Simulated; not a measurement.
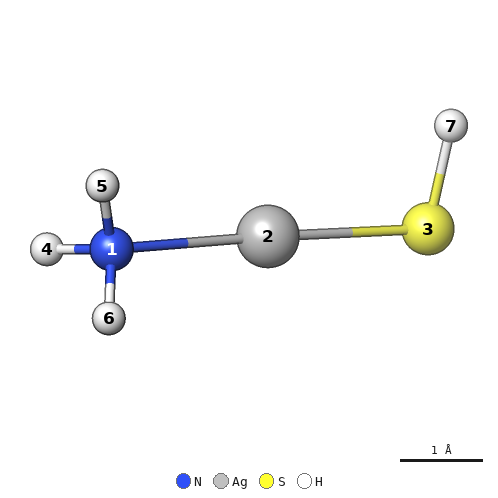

(Drawn from a calculation with the program.)

Numbered structure. The species is neutral and a spin singlet. Geometry: moved along internal coordinates away from the minimum.

> What is the geometry at N1?

N1 has 4 neighbours (Ag2 at 2.23, H4 at 1.01, H5 at 1.01, H6 at 1.01 Å); the arrangement is tetrahedral.

> How are the neighbours of atom 3 arranged?

S3 has 2 neighbours (Ag2 at 2.30, H7 at 1.34 Å); the arrangement is bent.

> What is the geometry at Ag2?

Ag2 has 2 neighbours (N1 at 2.23, S3 at 2.30 Å); the arrangement is linear.

Cost: the run behind this (7 atoms in its input) needed 1.4 s of wall time on 4 threads (processor not recorded). The program was a development build.
